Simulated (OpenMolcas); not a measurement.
Geometry relaxation of SiHBrCl (part 1 of 4)

System: SiHBrCl, multiplicity 2.
Method: CASSCF/6-31G* (OpenMolcas 26.06).

The geometry comes from this level: GFN2-xTB.

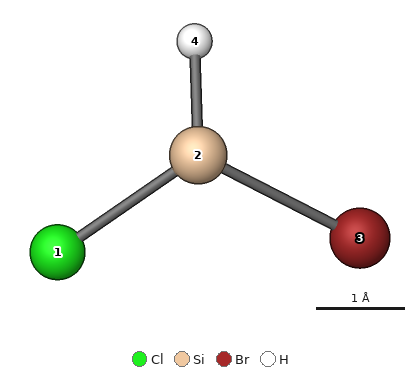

Figure 1. The starting structure (ball-and-stick view, seen on its broad side; atoms are numbered from 1 in the order of the input).

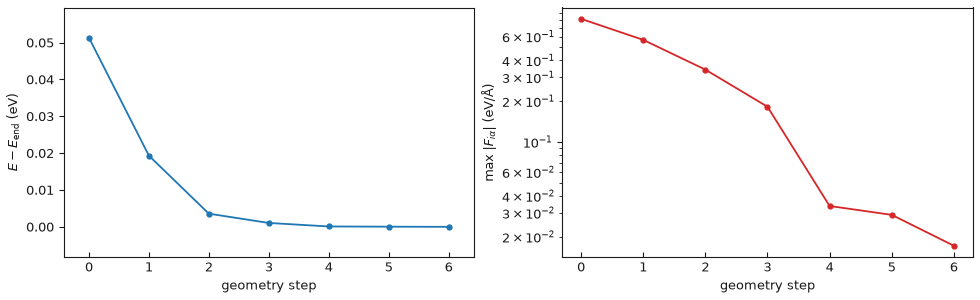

Figure 2. Progress of the relaxation, step by step (steps are counted from 0).

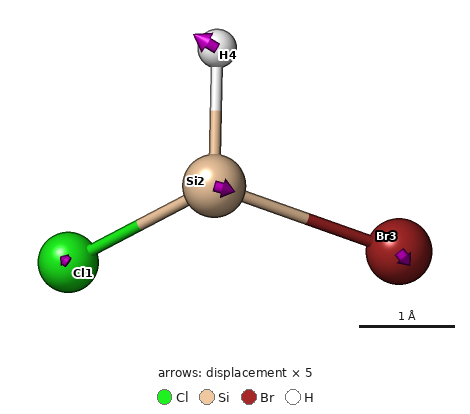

Figure 3. The starting structure with the displacements as pink arrows, magnified 5 times (ball-and-stick view, seen at a tilt). The two geometries are laid on each other by the best rigid fit. The atom that moves furthest after the best rigid fit is H4 (0.060 Å). By element the largest moves are H 0.060 Å, Si 0.047 Å, Br 0.039 Å, Cl 0.022 Å. Among the contacts that change: Si2–H4 1.451 → 1.495 Å, Cl1–Si2 2.020 → 2.062 Å, Si2–Br3 2.226 → 2.215 Å. Among the angles that change: Cl1–Si2–H4 111.8° → 107.6°, Br3–Si2–H4 105.1° → 109.1°. After 6 geometry steps the energy has fallen by 0.051 eV. Largest force component: 0.81 eV/Å at the start, 0.017 eV/Å at the end. (Atoms are counted from 1 in the order of the input.)

The input that produced these results follows, with the program's output.

**Input**
```
&GATEWAY
  Coord=input.xyz
  Basis=6-31G*
  Group=NoSym
  RICD
>>> COPY $CurrDir/step2.RasOrb $Project.RasOrb
>>> EXPORT MOLCAS_MAXITER=40
>>> Do While

&SEWARD

&RASSCF
  FileOrb=$Project.RasOrb
  Spin=2
  Nactel=9 0 0
  Inactive=29
  Ras2=9
  OrbListing=Nothing
  OrbAppear=Compact

&SLAPAF
>>> EndDo
```

**File input.xyz**
```
4

Cl    -1.777020    -0.195380    -0.658880
Si    -0.132290     0.228100     0.435140
Br     1.345300    -1.430380     0.292250
H      0.564010     1.397660    -0.068510
```

Run as:
```bash
export MOLCAS_MEM=1860
pymolcas step10.inp > step10.log
```

**The program's output**
```
--- Start Module: gateway ---

                                              &GATEWAY

                       available to each process: 1.9 GB of memory, 1 thread

++    Symmetry information:
      ---------------------

                    Character Table for C1

                             E
                    a        1  x, y, xy, Rz, z, xz, Ry, yz, Rx, I
--

++    Basis set information:
      ----------------------

      Basis set label: CL.6-31G**....

      Electronic valence basis set:
      ------------------
      Associated Effective Charge  17.000000 au
      Associated Actual Charge     17.000000 au
      Nuclear Model: Point charge

      Shell  nPrim  nBasis  Cartesian Spherical Contaminant
         s      16       4        X
         p      10       3        X
         d       1       1        X

      Basis set label: SI.6-31G**....

      Electronic valence basis set:
      ------------------
      Associated Effective Charge  14.000000 au
      Associated Actual Charge     14.000000 au
      Nuclear Model: Point charge

      Shell  nPrim  nBasis  Cartesian Spherical Contaminant
         s      16       4        X
         p      10       3        X
         d       1       1        X

      Basis set label: BR.6-31G**....

      Electronic valence basis set:
      ------------------
      Associated Effective Charge  35.000000 au
      Associated Actual Charge     35.000000 au
      Nuclear Model: Point charge

      Shell  nPrim  nBasis  Cartesian Spherical Contaminant
         s      22       5        X
         p      16       4        X
         d       5       3        X

      Basis set label: H.6-31G....

      Electronic valence basis set:
      ------------------
      Associated Effective Charge   1.000000 au
      Associated Actual Charge      1.000000 au
      Nuclear Model: Point charge

      Shell  nPrim  nBasis  Cartesian Spherical Contaminant
         s       4       2        X
--

++    Molecular structure info:
      -------------------------

                    ************************************************
                    **** Cartesian Coordinates / bohr, angstrom ****
                    ************************************************

     Center  Label                x              y              z                     x              y              z
        1      CL1             -3.358081      -0.369215      -1.245103             -1.777020      -0.195380      -0.658880
        2      SI2             -0.249992       0.431047       0.822295             -0.132290       0.228100       0.435140
        3      BR3              2.542249      -2.703026       0.552272              1.345300      -1.430380       0.292250
        4      H4               1.065824       2.641195      -0.129465              0.564010       1.397660      -0.068510

                    ***************************************
                    *    InterNuclear Distances / bohr    *
                    ***************************************

               1 CL1           2 SI2           3 BR3           4 H4
    1 CL1      0.000000
    2 SI2      3.817692        0.000000
    3 BR3      6.594780        4.206178        0.000000
    4 H4       5.466091        2.742622        5.586170        0.000000

                    *******************************************
                    *    InterNuclear Distances / angstrom    *
                    *******************************************

               1 CL1           2 SI2           3 BR3           4 H4
    1 CL1      0.000000
    2 SI2      2.020236        0.000000
    3 BR3      3.489807        2.225813        0.000000
    4 H4       2.892531        1.451333        2.956074        0.000000
--

            Nuclear Potential Energy            283.53967444 au

--- Stop Module: gateway /rc=_RC_ALL_IS_WELL_ ---
--- Module gateway spent 2 seconds ---

>>> COPY step2.RasOrb step10.RasOrb

>>> EXPORT MOLCAS_MAXITER = 40

--- Start Module: seward ---

                                              &SEWARD

                       available to each process: 1.9 GB of memory, 1 thread

               SEWARD will generate:
                  Multipole Moment integrals up to order  2
                  Kinetic Energy integrals
                  Nuclear Attraction integrals (point charge)
                  One-Electron Hamiltonian integrals
                  Velocity integrals
                  Orbital angular momentum around (  0.5409  -1.4804   0.1604 )
                  Velocity quadrupole around (  0.5409  -1.4804   0.1604 )
                  RI decomposed two-electron repulsion integrals stored Cholesky style
                   - acCD auxiliary basis
                   - CD Threshold:   1.00E-04

                   Integrals are discarded if absolute value <: 1.00E-14
                   Integral cutoff threshold is set to       <: 1.00E-16

            Nuclear Potential Energy            283.53967444 au

      Basis set specifications :
      Symmetry species         a
      Basis functions           75

--- Stop Module: seward /rc=_RC_ALL_IS_WELL_ ---

--- Start Module: rasscf ---

                                              &RASSCF

                       available to each process: 1.9 GB of memory, 1 thread

      Header of the ONEINT file:
      --------------------------

      OrdInt status: non-squared

      Cartesian coordinates in angstrom:
      -----------------------------------------------------
      No.  Label        X            Y            Z
      -----------------------------------------------------
       1   CL1       -1.77702000  -0.19538000  -0.65888000
       2   SI2       -0.13229000   0.22810000   0.43514000
       3   BR3        1.34530000  -1.43038000   0.29225000
       4   H4         0.56401000   1.39766000  -0.06851000
      -----------------------------------------------------
      Nuclear repulsion energy =  283.53967444

++    Wave function specifications:
      -----------------------------

      Number of closed shell electrons          58
      Number of electrons in active shells       9
      Max number of holes in RAS1 space          0
      Max nr of electrons in RAS3 space          0
      Number of inactive orbitals               29
      Number of active orbitals                  9
      Number of secondary orbitals              37
      Spin quantum number                      0.5
      State symmetry                             1
--

++    Orbital specifications:
      -----------------------

      Symmetry species                           1
                                                 a
      Frozen orbitals                            0
      Inactive orbitals                         29
      Active orbitals                            9
      RAS1 orbitals                              0
      RAS2 orbitals                              9
      RAS3 orbitals                              0
      Secondary orbitals                        37
      Deleted orbitals                           0
      Number of basis functions                 75
--

++    CI expansion specifications:
      ----------------------------

      Number of CSFs                          8820
      Number of determinants                 15876
      Number of root(s) required                 1
      Root chosen for geometry opt.              1
      CI root used                               1

      highest root included in the CI            1
      max. size of the explicit Hamiltonian    200
--

++    Optimization specifications:
      ----------------------------

      RASSCF algorithm: LK RI/DF
      Maximum number of macro iterations       200
      Maximum number of SX iterations          100
      Threshold for RASSCF energy            1.000E-08
      Threshold for max MO rotation          1.000E-01
      Threshold for max BLB element          1.000E-04
      Level shift parameter                  5.000E-01
      Make Quasi-Newton update
--

      The MO-coefficients are taken from the file:
      step10.RasOrb
      Title: RASSCF average (pseudo-natural) orbitals

      Total molecular charge    0.00

      ************************************************************************************************************************
      *                                            Wave function control section                                             *
      ************************************************************************************************************************

                                         RASSCF iterations: Energy and convergence statistics
                                         ----------------------------------------------------

          iter iter root      energy       change     param      element    value   shift minimum  type update hh:mm:ss
 Nr of preliminary CI iterations:   4
      Total energies have been shifted. Add                -3000.00 au
        1   1   27    1  -321.16316835    0.00E+00  -1.84E-01*  33  43 1 -3.11E-02*  0.16   0.00    SX    NO    0:00:00
        2   4   25    1  -321.17697893   -1.38E-02*  1.38E-01*  22  72 1 -9.71E-03*  0.17   0.00    SX    NO    0:00:00
        3   3   19    1  -321.18086916   -3.89E-03*  1.15E-01*  22  72 1  5.37E-03*  0.16   0.00    SX    NO    0:00:00
        4   4   26    1  -321.18320999   -2.34E-03* -8.02E-02   22  72 1 -2.36E-03*  0.16   0.00    SX    NO    0:00:00
        5   4   23    1  -321.18533336   -2.12E-03*  2.03E-01*  33  49 1  2.01E-03*  0.16   2.50    QN   YES    0:00:00
        6   4   16    1  -321.18803244   -2.70E-03*  6.31E-02   20  73 1  1.42E-02*  0.16   1.22    QN   YES    0:00:00
        7   4   23    1  -321.18648469    1.55E-03*  4.92E-02   22  72 1  1.25E-02*  0.16  -0.50    LS   YES    0:00:00
        8   4   16    1  -321.18767899   -1.19E-03*  5.32E-02   22  72 1  1.40E-02*  0.16   2.50    LS   YES    0:00:00
        9   4   21    1  -321.18902885   -1.35E-03*  1.84E-01*  22  72 1  1.55E-02*  0.16   2.50    QN   YES    0:00:00
       10   5   35    1  -321.19240464   -3.38E-03*  5.50E-02   20  73 1  2.07E-02*  0.16   1.18    QN   YES    0:00:00
       11   3   20    1  -321.19313123   -7.27E-04*  4.46E-02   20  73 1  9.98E-03*  0.16   1.61    QN   YES    0:00:00
       12   4   20    1  -321.19364550   -5.14E-04* -3.71E-02   20  73 1  5.27E-03*  0.16   2.13    SX   YES    0:00:00
       13   4   19    1  -321.19487479   -1.23E-03* -4.11E-02   26  30 1  1.99E-03*  0.16   2.50    LS   YES    0:00:00
       14   4   16    1  -321.19556213   -6.87E-04* -6.34E-02   22  72 1 -6.39E-03*  0.16   1.39    QN   YES    0:00:00
       15   4   16    1  -321.19605258   -4.90E-04* -2.95E-02   32  58 1 -2.21E-03*  0.15   1.33    QN   YES    0:00:00
       16   4   15    1  -321.19625942   -2.07E-04* -2.47E-02   32  58 1 -1.16E-03*  0.15   1.65    QN   YES    0:00:00
       17   4   14    1  -321.19634538   -8.60E-05* -1.32E-02   22  72 1  3.66E-04*  0.15   1.37    QN   YES    0:00:00
       18   4   13    1  -321.19636350   -1.81E-05* -6.62E-03   20  73 1  3.84E-04*  0.15   1.40    QN   YES    0:00:00
       19   4   12    1  -321.19636832   -4.82E-06*  3.42E-03   32  58 1  1.59E-04*  0.15   1.41    QN   YES    0:00:00
       20   4   11    1  -321.19636967   -1.35E-06* -1.91E-03   30  48 1  6.75E-05   0.15   1.38    QN   YES    0:00:00
       21   4   10    1  -321.19637008   -4.10E-07* -1.50E-03   22  72 1 -9.11E-05   0.15   1.48    QN   YES    0:00:00
       22   4   10    1  -321.19637026   -1.83E-07* -1.17E-03   32  45 1  3.58E-05   0.15   1.56    QN   YES    0:00:00
       23   4   10    1  -321.19637037   -1.13E-07* -1.59E-03   30  48 1 -2.89E-05   0.15   1.84    QN   YES    0:00:00
       24   4   10    1  -321.19637049   -1.16E-07* -2.35E-03   22  72 1  2.96E-05   0.15   1.99    QN   YES    0:00:00
       25   4   10    1  -321.19637063   -1.39E-07* -2.68E-03   32  58 1  3.88E-05   0.15   1.91    QN   YES    0:00:00
       26   4   10    1  -321.19637076   -1.31E-07* -1.67E-03   32  45 1 -4.29E-05   0.15   1.65    QN   YES    0:00:00
       27   4    9    1  -321.19637083   -7.06E-08*  4.18E-04   32  45 1 -2.38E-05   0.15   1.43    QN   YES    0:00:00
       28   3    8    1  -321.19637085   -1.94E-08* -1.53E-04   30  48 1  1.14E-05   0.15   1.31    QN   YES    0:00:00
       29   3    7    1  -321.19637085   -3.56E-09  -8.81E-05   30  48 1  4.89E-06   0.15   1.35    QN   YES    0:00:00
      Convergence after 29 iterations
       30   1    7    1  -321.19637085   -4.41E-10  -8.81E-05   32  45 1  2.78E-06   0.15   1.35    QN   YES    0:00:00

      ************************************************************************************************************************
                                                      Wave function printout:
                       occupation of active orbitals, and spin coupling of open shells (u,d: Spin up or down)
      ************************************************************************************************************************

      Note: transformation to natural orbitals
      has been made, which may change the order of the CSFs.

      printout of CI-coefficients larger than  0.05 for root  1
      energy=   -3321.196371
      conf/sym  111111111     Coeff  Weight
             1  2222u0000  -0.98215 0.96462
           317  0222u0200  -0.05974 0.00357

      Natural orbitals and occupation numbers for root  1
      sym 1:   1.972137   1.982592   1.987667   1.988036   1.001673   0.010865   0.024523   0.013855   0.018651

      ************************************************************************************************************************
      *                                                    Final results                                                     *
      ************************************************************************************************************************

++    Final optimization conditions:
      ------------------------------

      Average CI energy                           -3321.19637085
      RASSCF energy for state  1                  -3321.19637085
      Super-CI energy                                -0.00000000
      RASSCF energy change                            0.00000000
      Max change in MO coefficients               1.087E-04
      Max non-diagonal density matrix element    -8.813E-05
      Maximum BLB matrix element                  2.784E-06
      (orbital pair  32,  45 in symmetry   1)
      Norm of electronic gradient            7.863E-06
--

      Final state energy(ies):
      ------------------------

::    RASSCF root number  1 Total energy:  -3321.19637085
      Von Neumann Entropy (Root   1) =  0.78089

      Mulliken population analysis for root number:  1
      -----------------------------------------------

++    Molecular charges:
      ------------------

      Mulliken charges per centre
      ---------------------------

                CL1     SI2     BR3     H4
      Total   17.2843 13.3524 35.2875  1.0759

      N-E     -0.2843  0.6476 -0.2875 -0.0759

      Total electronic charge=   67.000000

      Total            charge=   -0.000000
--

      Expectation values of various properties for root number:  1
      -----------------------------------------------------------

++    Molecular properties:
      ---------------------

      Charge (e):
                      =   -0.0000
      Dipole Moment (debye):
      Origin of the operator (angstrom)=    0.2862   -0.7834    0.0849
                   X=  2.0674E-01               Y=  1.5244E+00               Z=  8.3966E-01           Total=  1.7526E+00
      Quadrupole Moment (debye*angstrom):
      Origin of the operator (angstrom)=    0.2862   -0.7834    0.0849
                  XX= -4.7817E+01              XY=  1.3934E-01              XZ= -1.4620E+00              YY= -4.2762E+01
                  YZ=  1.1412E+00              ZZ= -4.5016E+01
      In traceless form (debye*angstrom)
                  XX= -3.9276E+00              XY=  2.0901E-01              XZ= -2.1930E+00              YY=  3.6537E+00
                  YZ=  1.7119E+00              ZZ=  2.7382E-01
--

      Mulliken spin population analysis for root number:  1
      ---------------------------------------------------

++    Molecular charges:
      ------------------

      Mulliken spin population per centre
      ---------------------------

                CL1     SI2     BR3     H4
      Total    0.0318  0.8727  0.0458  0.0496

      Total electronic spin=    1.000000
--
```

Time and hardware: the OpenMolcas run behind this (4 atoms in its input) took 44 s of wall time on one thread of Arm Neoverse V1. The host was shared, so the time is rough.
